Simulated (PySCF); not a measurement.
```xyz
8
charge 0, multiplicity 2
F    -1.3482   -1.2084    1.1560
B    -0.5227    0.6017   -0.4543
C     0.7777   -0.1117    0.0009
H    -0.9899    1.4789    0.1593
H    -1.0551    0.2769   -1.4455
H     0.3671   -0.6861    0.8599
H     1.5755    0.5270    0.3718
H     1.1957   -0.8782   -0.6481
```

Geometry: start.

What structure does this define?

The species is CH5BF. Judged by distances it falls into 2 fragments: F, CH5B. It is an open-shell species. Coordination: 1 B trigonal planar; 1 C tetrahedral.

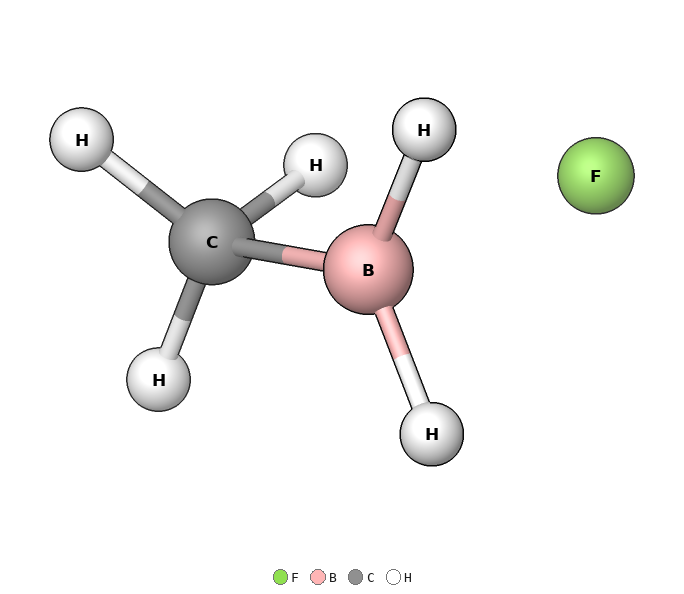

Simulated data, not a measurement (program: PySCF).

Cost: the PBE0-D4/def2-SVP run behind this (8 atoms in its input) took 2.3 min (wall time) on 4 threads of virtual AMD Turin. The host was shared with other jobs, which can slow a run.
